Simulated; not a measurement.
# NaY2B2: one candidate structure, part 2 of 3

Where does NaY2B2 go from the start given, LiCu2P2 type (I4/mmm, No. 139)?

DFT PBE, scalar-relativistic, plane waves, PAW. The steps go on from the part before.

## 3. A loose first relaxation (candidate A)

File input.yaml:

```yaml
crystal:
  lattice:
    - [-2.0625460486, 2.0625460486, 5.0674851463]
    - [2.0625460486, -2.0625460486, 5.0674851463]
    - [2.0625460486, 2.0625460486, -5.0674851463]
  atoms:
    - { symbol: Na, position: [0.0, 0.0, 0.0] }
    - { symbol: "Y", position: [0.75, 0.25, 0.5] }
    - { symbol: "Y", position: [0.25, 0.75, 0.5] }
    - { symbol: B, position: [0.388, 0.388, 0.0] }
    - { symbol: B, position: [0.612, 0.612, 0.0] }
basis:
  ecutwfc: 420
kpoints:
  mp_grid: { grid: [6, 6, 6] }
hamiltonian:
  xc: pbe
scf:
  occupations: { method: gaussian, width: 0.1 }
  lower_state_search: "off"
output:
  forces: true
  stress: true
  eigenvalues: true
relax:
  adjacent_minimum: "off"
  f_tol: 0.04
  max_steps: 70
  cell: { stress_tol: 0.4 }
```

On the command line:

```console
$ dft run input.yaml --threads 1 --pin off --max-ram 2560MiB --backend cpu --events-out ev --progress --plain --runs-dir out
```

Standard output:

```text
Warning: RAYON_NUM_THREADS=1 ignored (pool sized by the plan → 1); use --threads N
basis.fft_grid_basis auto: the FFT boxes are laid along the combinations [[1, 0, 1], [0, 1, 1], [0, 0, 1]] of the cell's own vectors, 4.125, 4.125 and 5.847 Å long. The dense box has 30×30×40 points. Along the cell's own vectors, as sized, it would have 40×40×40, 1.78 times as many. Of the 16 symmetry operations that the crystal satisfies within crystal.symmetry.tolerance (time reversal apart; of a slab, those that keep its plane) the dense box along the cell's own vectors carries 16, and the one as laid loses 12 of those. basis.fft_grid_basis: typed keeps the cell's own vectors: state it where this run's energies or levels are differenced outside the engine with another run's, or held beside a run that keeps those vectors.
Engine: dft, aarch64-unknown-linux-gnu
Pseudopotentials: kind: paw
Pseudopotential: Na, paw, valence charge 9, recommended cutoff 420 eV (normal), Na.paw
Pseudopotential: Y, paw, valence charge 11, recommended cutoff 420 eV (normal), Y.paw
Pseudopotential: B, paw, valence charge 3, recommended cutoff 420 eV (normal), B.paw
Functional definition: PBE
  parameter kappa = 0.804
  parameter beta = 0.06672455060314922
  exchange = pbe_x(kappa = kappa, mu = beta*pi^2/3)
  correlation = pbe_c(beta = beta)
Crystal: 5 atoms, lattice volume = 86.230 Å³
Basis set: ecut = 420 eV, 1677 PW (Γ), FFT grids on a1+a3, a2+a3, a3, exchange–correlation on 60×60×80 points (8 copies of the dense FFT grid, shifted against one another)
Bands: 24, of which v1, the nominal top of the filled ones, is band 19 counted from 1 (18 counted from 0)
Symmetry: 16 space group operations
Space group: I4/mmm (ITA 139), of the structure as read, at distance tolerance 4.4e-5 Å
k-points: 30 of 216
Non-local potential: Na, projectors of the file, l = 0: 3, l = 1: 2, l = 2: 1
Non-local potential: Y, projectors of the file, l = 0: 3, l = 1: 2, l = 2: 2, l = 3: 1
Non-local potential: B, projectors of the file, l = 0: 2, l = 1: 2, l = 2: 1
PAW form: soft (Blöchl's): semilocal exchange-correlation on the pseudo side does not see the compensation charge
PAW one-centre angular grid: Na, 110 points (default); XC on 64 Gauss nodes
PAW one-centre angular grid: Y, 590 points (default); XC on 64 Gauss nodes
PAW one-centre angular grid: B, 110 points (default); XC on 64 Gauss nodes
Initial density: superposition of atomic densities (neutral atoms: chi_scale 0, normalization atom), corrected by the library's trained network
Initial wavefunctions: pseudopotential atomic-orbital guess
Functional: x = pbe(κ = 0.804, μ = 0.2195149727645171), c = pbe(β = 0.06672455060314922)
SCF iter   1: F=—  HF=-9491.229363 eV  |F-HF|=—  |Δ(HF+E_count)|=         —  Δρ=4.71e-3  dr2=2.20e-2  ethr=1.77e-3  ⟨swp⟩=5.6  Hψ=3171  notcnv=0
preconditioner: auto → Kerker (q_TF=auto, 2.369 Å⁻¹)  [metal: Δε(μ)=0.087 eV  Ē_g=4.711 eV  σ=0.100 eV  W_gap=0.43  n_scr=14 (ndim 8)  ℏωp=14.4 eV  f_vac=0.000  D(μ)=4.65/eV (n_scr^D=36)]
SCF iter   2: F=—  HF=-9491.225781 eV  |F-HF|=—  |Δ(HF+E_count)|=   3.58e-3  Δρ=2.50e-3  dr2=5.31e-3  ethr=5.96e-5  ⟨swp⟩=1.1  Hψ=986  notcnv=0
SCF iter   3: F=—  HF=-9491.225424 eV  |F-HF|=—  |Δ(HF+E_count)|=   3.57e-4  Δρ=6.19e-4  dr2=3.80e-4  ethr=1.44e-5  ⟨swp⟩=2.1  Hψ=965  notcnv=0
SCF iter   4: F=—  HF=-9491.225444 eV  |F-HF|=—  |Δ(HF+E_count)|=   2.04e-5  Δρ=1.41e-4  dr2=2.58e-5  ethr=1.03e-6  ⟨swp⟩=2.5  Hψ=899  notcnv=0
SCF iter   5: F=—  HF=-9491.225438 eV  |F-HF|=—  |Δ(HF+E_count)|=   5.59e-6  Δρ=5.65e-5  dr2=2.53e-6  ethr=6.97e-8  ⟨swp⟩=2.1  Hψ=1232  notcnv=0
SCF iter   6: F=—  HF=-9491.225438 eV  |F-HF|=—  |Δ(HF+E_count)|=   5.94e-7  Δρ=1.76e-5  dr2=4.02e-7  ethr=6.83e-9  ⟨swp⟩=2.0  Hψ=1190  notcnv=0
SCF iter   7: F=-9491.225438 eV  HF=-9491.225438 eV  |F-HF|=2.04e-9  |Δ(HF+E_count)|=   1.01e-7  Δρ=4.53e-6  dr2=1.85e-8  ethr=2.70e-10  ⟨swp⟩=6.5  Hψ=2778  notcnv=0
SCF 1 converged in 7 iterations: F = -9491.225438 eV  dr2 = 1.85e-8
relax step   1: F+E_penalty+E_count = -9491.22543780 eV  Δ(F+E_penalty+E_count) = +0.000e0 eV  max|allowed force component| = 2.858e0 eV/Å  Δτ_max = 0.0000 Å  P = +14.134 GPa  Ω = 86.230 Å³  (7 SCF iters, dr2 threshold 1.00e-7 eV, accepted)
Crystal: 5 atoms, lattice volume = 95.437 Å³
Basis set: ecut = 420 eV, 1865 PW (Γ), FFT grids on a1+a3, a2+a3, a3, exchange–correlation on 60×60×80 points (8 copies of the dense FFT grid, shifted against one another)
Initial density: handed on by an earlier stage of this run
Initial wavefunctions: those handed on with the density
iter 1 solved again at ethr=2.23e-3 eV; its pass at ethr=3.10e-3 eV (dr2=8.24e-1 eV) is discarded
SCF iter   1: F=—  HF=-9493.059616 eV  |F-HF|=—  |Δ(HF+E_count)|=         —  Δρ=1.79e-2  dr2=8.28e-1  ethr=2.23e-3  ⟨swp⟩=1.0  Hψ=4040  notcnv=0
preconditioner: auto → Kerker (q_TF=auto, 2.330 Å⁻¹)  [metal: Δε(μ)=0.018 eV  Ē_g=4.596 eV  σ=0.100 eV  W_gap=0.10  n_scr=14 (ndim 8)  ℏωp=13.7 eV  f_vac=0.000  D(μ)=3.38/eV (n_scr^D=32)]
SCF iter   2: F=—  HF=-9492.920127 eV  |F-HF|=—  |Δ(HF+E_count)|=   1.39e-1  Δρ=1.03e-2  dr2=2.69e-1  ethr=2.23e-3  ⟨swp⟩=1.5  Hψ=753  notcnv=0
SCF iter   3: F=—  HF=-9492.843692 eV  |F-HF|=—  |Δ(HF+E_count)|=   7.64e-2  Δρ=2.30e-3  dr2=1.90e-2  ethr=7.27e-4  ⟨swp⟩=2.0  Hψ=1243  notcnv=0  defer=9
SCF iter   4: F=—  HF=-9492.838768 eV  |F-HF|=—  |Δ(HF+E_count)|=   4.92e-3  Δρ=1.03e-3  dr2=2.41e-3  ethr=5.13e-5  ⟨swp⟩=2.0  Hψ=865  notcnv=0  defer=9
SCF iter   5: F=—  HF=-9492.838013 eV  |F-HF|=—  |Δ(HF+E_count)|=   7.55e-4  Δρ=2.75e-4  dr2=1.07e-4  ethr=6.52e-6  ⟨swp⟩=2.0  Hψ=886  notcnv=0  defer=9
SCF iter   6: F=—  HF=-9492.837987 eV  |F-HF|=—  |Δ(HF+E_count)|=   2.66e-5  Δρ=4.68e-5  dr2=2.44e-6  ethr=2.88e-7  ⟨swp⟩=2.4  Hψ=1028  notcnv=0  defer=9
SCF iter   7: F=-9492.837987 eV  HF=-9492.837987 eV  |F-HF|=9.96e-8  |Δ(HF+E_count)|=   3.59e-7  Δρ=1.42e-5  dr2=1.40e-7  ethr=1.35e-9  ⟨swp⟩=7.3  Hψ=3347  notcnv=0
SCF 2 converged in 7 iterations: F = -9492.837987 eV  dr2 = 1.40e-7
relax step   2: F+E_penalty+E_count = -9492.83798695 eV  Δ(F+E_penalty+E_count) = -1.613e0 eV  max|allowed force component| = 2.485e0 eV/Å  Δτ_max = 0.1694 Å  P = +2.327 GPa  Ω = 95.437 Å³  energy of the carried Pulay correction = -2.583e-3 eV  (7 SCF iters, dr2 threshold 5.00e-7 eV, accepted)
Crystal: 5 atoms, lattice volume = 96.477 Å³
Basis set: ecut = 420 eV, 1921 PW (Γ), FFT grids on a1+a3, a2+a3, a3, exchange–correlation on 60×60×80 points (8 copies of the dense FFT grid, shifted against one another)
SCF iter   1: F=—  HF=-9493.855884 eV  |F-HF|=—  |Δ(HF+E_count)|=         —  Δρ=3.33e-2  dr2=1.89e0  ethr=3.10e-3  ⟨swp⟩=7.0  Hψ=3411  notcnv=0
preconditioner: auto → Kerker (q_TF=auto, 2.326 Å⁻¹)  [metal: Δε(μ)=0.015 eV  Ē_g=4.902 eV  σ=0.100 eV  W_gap=0.09  n_scr=14 (ndim 8)  ℏωp=13.6 eV  f_vac=0.000  D(μ)=4.08/eV (n_scr^D=32)]
SCF iter   2: F=—  HF=-9493.473588 eV  |F-HF|=—  |Δ(HF+E_count)|=   3.82e-1  Δρ=1.34e-2  dr2=2.29e-1  ethr=3.10e-3  ⟨swp⟩=2.0  Hψ=1158  notcnv=0  defer=7
SCF iter   3: F=—  HF=-9493.409547 eV  |F-HF|=—  |Δ(HF+E_count)|=   6.40e-2  Δρ=3.04e-3  dr2=1.34e-2  ethr=6.20e-4  ⟨swp⟩=2.0  Hψ=1017  notcnv=0  defer=15
SCF iter   4: F=—  HF=-9493.405339 eV  |F-HF|=—  |Δ(HF+E_count)|=   4.21e-3  Δρ=6.28e-4  dr2=5.77e-4  ethr=3.61e-5  ⟨swp⟩=2.0  Hψ=969  notcnv=0  defer=14
SCF iter   5: F=—  HF=-9493.405273 eV  |F-HF|=—  |Δ(HF+E_count)|=   6.53e-5  Δρ=1.64e-4  dr2=4.57e-5  ethr=1.56e-6  ⟨swp⟩=2.0  Hψ=872  notcnv=0  defer=14
SCF iter   6: F=—  HF=-9493.405240 eV  |F-HF|=—  |Δ(HF+E_count)|=   3.30e-5  Δρ=5.63e-5  dr2=2.74e-6  ethr=1.24e-7  ⟨swp⟩=2.0  Hψ=1172  notcnv=0  defer=14
SCF iter   7: F=—  HF=-9493.405240 eV  |F-HF|=—  |Δ(HF+E_count)|=   2.55e-7  Δρ=2.31e-5  dr2=5.05e-7  ethr=1.35e-9  ⟨swp⟩=7.8  Hψ=3347  notcnv=0
SCF iter   8: F=-9493.405240 eV  HF=-9493.405240 eV  |F-HF|=5.03e-9  |Δ(HF+E_count)|=   1.30e-7  Δρ=5.15e-6  dr2=3.63e-8  ethr=1.35e-9  ⟨swp⟩=4.1  Hψ=2120  notcnv=0
SCF 3 converged in 8 iterations: F = -9493.405240 eV  dr2 = 3.63e-8
relax step   3: F+E_penalty+E_count = -9493.40523978 eV  Δ(F+E_penalty+E_count) = -5.673e-1 eV  max|allowed force component| = 1.859e0 eV/Å  Δτ_max = 0.1913 Å  P = +3.426 GPa  Ω = 96.477 Å³  energy of the carried Pulay correction = -2.859e-3 eV  (8 SCF iters, dr2 threshold 5.00e-7 eV, accepted)
[... from here on, the SCF cycles and remarks between the steps are left out ...]
relax step   4: F+E_penalty+E_count = -9493.46172454 eV  Δ(F+E_penalty+E_count) = -5.648e-2 eV  max|allowed force component| = 1.152e0 eV/Å  Δτ_max = 0.0957 Å  P = +0.630 GPa  Ω = 98.117 Å³  energy of the carried Pulay correction = -3.287e-3 eV  (7 SCF iters, dr2 threshold 5.00e-7 eV, accepted)
relax step   5: F+E_penalty+E_count = -9493.53766149 eV  Δ(F+E_penalty+E_count) = -7.594e-2 eV  max|allowed force component| = 4.609e-1 eV/Å  Δτ_max = 0.0152 Å  P = +0.535 GPa  Ω = 98.894 Å³  energy of the carried Pulay correction = -3.487e-3 eV  (6 SCF iters, dr2 threshold 5.00e-7 eV, accepted)
relax step   6: F+E_penalty+E_count = -9493.58566570 eV  Δ(F+E_penalty+E_count) = -4.800e-2 eV  max|allowed force component| = 4.105e-1 eV/Å  Δτ_max = 0.0022 Å  P = +0.247 GPa  Ω = 100.056 Å³  energy of the carried Pulay correction = -3.784e-3 eV  (6 SCF iters, dr2 threshold 5.00e-7 eV, accepted)
relax step   7: F+E_penalty+E_count = -9493.61179865 eV  Δ(F+E_penalty+E_count) = -2.613e-2 eV  max|allowed force component| = 4.770e-1 eV/Å  Δτ_max = 0.0287 Å  P = -0.134 GPa  Ω = 100.491 Å³  energy of the carried Pulay correction = -3.894e-3 eV  (6 SCF iters, dr2 threshold 5.00e-7 eV, accepted)
relax step   8: F+E_penalty+E_count = -9493.63599911 eV  Δ(F+E_penalty+E_count) = -2.420e-2 eV  max|allowed force component| = 3.807e-1 eV/Å  Δτ_max = 0.0525 Å  P = +0.226 GPa  Ω = 99.003 Å³  energy of the carried Pulay correction = -3.515e-3 eV  (6 SCF iters, dr2 threshold 5.00e-7 eV, accepted)
relax step   9: F+E_penalty+E_count = -9493.64675828 eV  Δ(F+E_penalty+E_count) = -1.076e-2 eV  max|allowed force component| = 1.087e-1 eV/Å  Δτ_max = 0.0478 Å  P = -0.349 GPa  Ω = 98.930 Å³  energy of the carried Pulay correction = -3.497e-3 eV  (6 SCF iters, dr2 threshold 5.00e-7 eV, accepted)
relax step  10: F+E_penalty+E_count = -9493.64983494 eV  Δ(F+E_penalty+E_count) = -3.077e-3 eV  max|allowed force component| = 1.082e-1 eV/Å  Δτ_max = 0.0283 Å  P = +0.076 GPa  Ω = 97.618 Å³  energy of the carried Pulay correction = -3.158e-3 eV  (6 SCF iters, dr2 threshold 5.00e-7 eV, accepted)
relax step  11: F+E_penalty+E_count = -9493.65010067 eV  Δ(F+E_penalty+E_count) = -2.657e-4 eV  max|allowed force component| = 9.624e-3 eV/Å  Δτ_max = 0.0032 Å  P = +0.014 GPa  Ω = 97.778 Å³  energy of the carried Pulay correction = -3.199e-3 eV  (5 SCF iters, dr2 threshold 5.00e-7 eV, accepted)
relax step  12: F+E_penalty+E_count = -9493.69868767 eV  Δ(F+E_penalty+E_count) = -4.859e-2 eV  max|allowed force component| = 1.619e-2 eV/Å  Δτ_max = 0.0000 Å  P = +0.568 GPa  Ω = 97.778 Å³  stress off target by 8.77e-1 GPa  SCF on the basis re-selected at this cell (its energy is not comparable with the rows above)  (6 SCF iters)
relax step  13: F+E_penalty+E_count = -9493.70713879 eV  Δ(F+E_penalty+E_count) = -8.451e-3 eV  max|allowed force component| = 3.084e-3 eV/Å  Δτ_max = 0.0185 Å  P = +0.061 GPa  Ω = 98.314 Å³  energy of the carried Pulay correction = -8.575e-5 eV  (5 SCF iters, dr2 threshold 5.00e-7 eV, accepted)
relax step  14: F+E_penalty+E_count = -9493.70809966 eV  Δ(F+E_penalty+E_count) = -9.609e-4 eV  max|allowed force component| = 1.579e-3 eV/Å  Δτ_max = 0.0194 Å  P = +0.102 GPa  Ω = 97.894 Å³  energy of the carried Pulay correction = +1.008e-4 eV  (7 SCF iters, accepted)
iter 1 solved again at ethr=5.06e-8 eV; its pass at ethr=3.10e-3 eV (dr2=1.87e-5 eV) is discarded
SCF iter   1: F=—  HF=-9493.708021 eV  |F-HF|=—  |Δ(HF+E_count)|=         —  Δρ=1.93e-4  dr2=9.80e-7  ethr=5.06e-8  ⟨swp⟩=3.6  Hψ=5156  notcnv=0
preconditioner: auto → Kerker (q_TF=auto, 2.320 Å⁻¹)  [metal: Δε(μ)=0.064 eV  Ē_g=4.511 eV  σ=0.100 eV  W_gap=0.32  n_scr=14 (ndim 8)  ℏωp=13.5 eV  f_vac=0.000  D(μ)=4.43/eV (n_scr^D=34)]
SCF iter   2: F=—  HF=-9493.708201 eV  |F-HF|=—  |Δ(HF+E_count)|=   1.80e-4  Δρ=9.79e-5  dr2=2.50e-7  ethr=2.65e-9  ⟨swp⟩=2.0  Hψ=1174  notcnv=0
SCF iter   3: F=-9493.708262 eV  HF=-9493.708262 eV  |F-HF|=2.24e-8  |Δ(HF+E_count)|=   6.10e-5  Δρ=2.56e-6  dr2=1.91e-9  ethr=8.65e-12  ⟨swp⟩=4.7  Hψ=3606  notcnv=0
SCF 15 converged in 3 iterations: F = -9493.708262 eV  dr2 = 1.91e-9
relax step  15: F+E_penalty+E_count = -9493.70826221 eV  Δ(F+E_penalty+E_count) = -1.626e-4 eV  max|allowed force component| = 1.882e-3 eV/Å  Δτ_max = 0.0000 Å  P = +0.102 GPa  Ω = 97.894 Å³  stress off target by 1.86e-1 GPa  SCF on the basis re-selected at this cell (its energy is not comparable with the rows above)  (3 SCF iters)
basis re-selected at this cell: Δ(F+E_penalty+E_count) = -1.626e-4 eV, ΔP = -0.000 GPa vs the last step (what re-selecting the basis moved, of the pressure what is left beyond the Pulay correction that the steps carried, after the strain that the cell walked since its last selection, with what the two solves' SCF thresholds leave and, on support functions, any second-order correction that the steps lacked; it is no measure of the basis error at this ecutwfc). This SCF's stress stands 1.86e-1 GPa from its target on what of the cell is left free (relax.cell.stress_tol is 4.00e-1 GPa) and its largest allowed force component is 1.88e-3 eV/Å (relax.f_tol is 4.00e-2 eV/Å): within both
SCF converged after 3 iterations
Free energy (F): -9493.708262 eV
Harris-Foulkes:  -9493.708262 eV  (|F-HF|=2.24e-8)
Internal energy: -9493.686092 eV  (E = F + TS)
E sigma→0 (E₀):  -9493.697177 eV
Entropy (-TS):   -0.022171 eV (-4.434 meV/atom)
Fermi energy:    8.914572 eV
--- Per-component energies (eV) ---
  E_band       = -411.786229
  E_kinetic    = 820.013036
  E_local      = -2489.458944  (includes V_loc(G=0)·N_el)
  E_nonlocal   = 241.212169
  E_hartree    = 844.634731
  E_xc         = -447.534369
  E_vxc        = -521.430786  (∫ρ·V_xc dr)
  E_paw        = -6070.893466  (= ΣΔE_a)
  E_vpaw       = -151.390926  (= ΣTr[D̂ρ^β])
  E_aug_tail   = -0.000032  (compensation charges beyond the density's cutoff)
  E_ewald      = -2391.659216
  E_smearing   = -0.022171  (= −TS)
  E_closure    = -0.000000  (closes the sum)
  Σ components = -9493.708262   (vs F -9493.708262, Δ=0.00e0)
--- Forces (eV/Å), atoms counted from 1 ---
  atom   1  Na     0.00000000     0.00000000     0.00000000
  atom   2  Y      0.00000000    -0.00000000     0.00000000
  atom   3  Y     -0.00000000    -0.00000000     0.00000000
  atom   4  B     -0.00000000     0.00000000     0.00188207
  atom   5  B      0.00000000     0.00000000    -0.00188207
  max |Σ_I F_I| component: 3.47e-18 eV/Å
--- Stress (GPa, compression-positive) ---
        0.060255      -0.000000       0.000000
       -0.000000       0.060255       0.000000
       -0.000000      -0.000000       0.185948
  P = ⅓ Tr σ = 0.1022 GPa (1.022 kbar)
--- Band table (eV; the first three rows and the last of 30) ---
  k-point 0: bands = ["-43.8691", "-33.9220", "-33.8617", "-15.8291", "-15.8291", "-15.8005", "-14.0890", "-14.0337", "-14.0128", "-14.0128", "-13.7073", "-13.7073", "0.1149", "4.4416", "5.6496", "6.2331", "6.2331", "8.0506", "8.4975", "10.4435", "10.4435", "11.8950", "12.0620", "12.0620"]
  k-point 1: bands = ["-43.8691", "-33.9153", "-33.8682", "-15.8314", "-15.8283", "-15.8017", "-14.0966", "-14.0330", "-14.0170", "-13.9279", "-13.8064", "-13.6990", "0.2975", "4.6489", "5.2122", "6.3883", "6.6362", "8.5306", "8.7090", "9.5418", "10.0660", "11.2097", "11.3656", "11.5709"]
  k-point 2: bands = ["-43.8690", "-33.9018", "-33.8814", "-15.8361", "-15.8266", "-15.8043", "-14.1114", "-14.0458", "-14.0108", "-13.9985", "-13.7535", "-13.6824", "0.6498", "4.9124", "5.0900", "6.6760", "7.1742", "8.0096", "8.3203", "9.3110", "9.6370", "10.5862", "10.6195", "11.9017"]
  k-point 29: bands = ["-43.8690", "-33.9150", "-33.8684", "-15.8353", "-15.8353", "-15.7924", "-14.1849", "-14.0179", "-14.0179", "-13.9686", "-13.7009", "-13.7009", "0.7444", "3.3915", "5.8907", "6.9550", "6.9550", "8.8307", "8.9678", "9.5178", "9.5178", "9.7473", "11.1301", "11.1301"]
--- Relaxed structure (13 steps of the walk, 13 accepted, 2 SCFs on fresh bases) ---
  F+E_penalty+E_count = -9493.70826221 eV   max|allowed force component| = 1.882e-3 eV/Å   (the final SCF, on the basis selected at the relaxed cell)
  cell:  # Å, volume = 97.8938 Å³
    - [-2.4980719493259294, 2.4980719493259294, 3.9217973927205323]
    - [2.4980719493259294, -2.4980719493259294, 3.9217973927205323]
    - [2.4980719493259294, 2.4980719493259294, -3.9217973927205323]
  atoms:
    - { symbol: Na, position: [1.5404595014146918e-19, 1.5404595014146904e-19, -1.4203416225949234e-34] }
    - { symbol: Y, position: [0.75, 0.24999999999999997, 0.5] }
    - { symbol: Y, position: [0.24999999999999997, 0.75, 0.5] }
    - { symbol: B, position: [0.39648832622525226, 0.39648832622525226, -1.0589203307564307e-35] }
    - { symbol: B, position: [0.6035116737747477, 0.6035116737747477, 3.362794212495033e-36] }
```

Wall time 75 s (1 thread of Arm Neoverse V1, shared host); peak memory 0.39 GiB.

Step by step:

| step | energy from step 1 (eV/cell) | largest force component (eV/Å) | pressure (GPa) | volume (Å³) |
| --- | --- | --- | --- | --- |
| 1 | 0.0000 | 2.8580 | 14.13 | 86.23 |
| 2 | -1.6125 | 2.4851 | 2.33 | 95.44 |
| 3 | -2.1798 | 1.8589 | 3.43 | 96.48 |
| 4 | -2.2363 | 1.1519 | 0.63 | 98.12 |
| 5 | -2.3122 | 0.4609 | 0.53 | 98.89 |
| 6 | -2.3602 | 0.4105 | 0.25 | 100.06 |
| 7 | -2.3864 | 0.4770 | -0.13 | 100.49 |
| 8 | -2.4106 | 0.3807 | 0.23 | 99.00 |
| 9 | -2.4213 | 0.1087 | -0.35 | 98.93 |
| 10 | -2.4244 | 0.1082 | 0.08 | 97.62 |
| 11 | -2.4247 | 0.0096 | 0.01 | 97.78 |
| 12 | -2.4733 | 0.0162 | 0.57 | 97.78 |
| 13 | -2.4817 | 0.0031 | 0.06 | 98.31 |
| 14 | -2.4827 | 0.0016 | 0.10 | 97.89 |
| 15 | -2.4828 | 0.0019 | 0.10 | 97.89 |

Step 1 is the start. Steps 12, 15 each repeat the geometry before them on a plane-wave basis chosen anew, so the energy can jump there without any move.

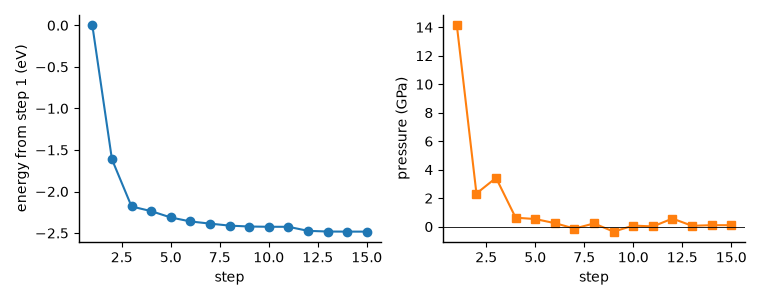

Energy and pressure along the relaxation.

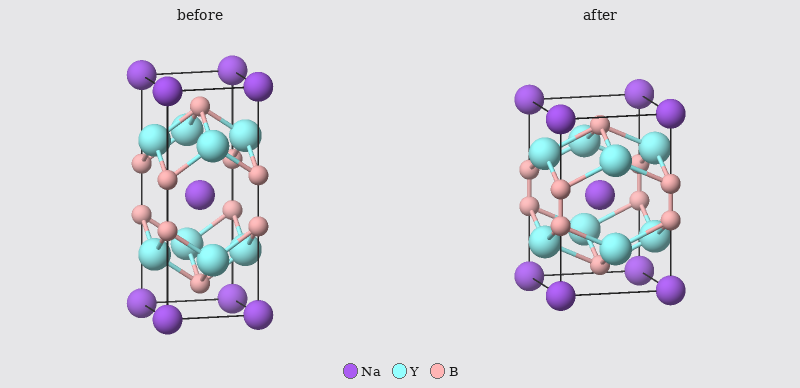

The structure before (left) and after (right) the relaxation, drawn at the same scale.

Lengths and angles in the start's conventional setting:

|  | before | after | change |
| --- | --- | --- | --- |
| a (Å) | 4.125 | 4.996 | +21.1 % |
| b (Å) | 4.125 | 4.996 | +21.1 % |
| c (Å) | 10.135 | 7.844 | -22.6 % |
| volume (Å³/atom) | 17.25 | 19.58 | +13.5 % |
| shortest distance (Å) | 2.270 | 1.624 | -28.5 % |
| space group (0.01 Å) | I4/mmm | I4/mmm | same |

Forces and stress were held to the start's 16 operations: a distortion of lower symmetry was not tested.

(Part 2 of 3 ends here.)
